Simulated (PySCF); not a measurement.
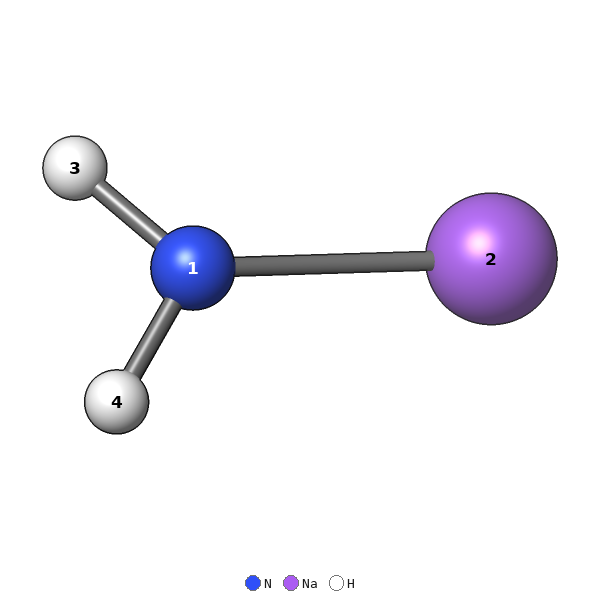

Numbered structure. Computed geometry: PBE0-D3(BJ)/def2-SVP optimisation. No frequency run is at hand to confirm it as a minimum.

Which bond is the longest?

Answer. N1–Na2, 2.075 Å.

Timing: the PBE0-D3(BJ)/def2-SVP geometry optimisation behind this (4 atoms in its input) took 2.5 s of wall time on one thread (processor not recorded).
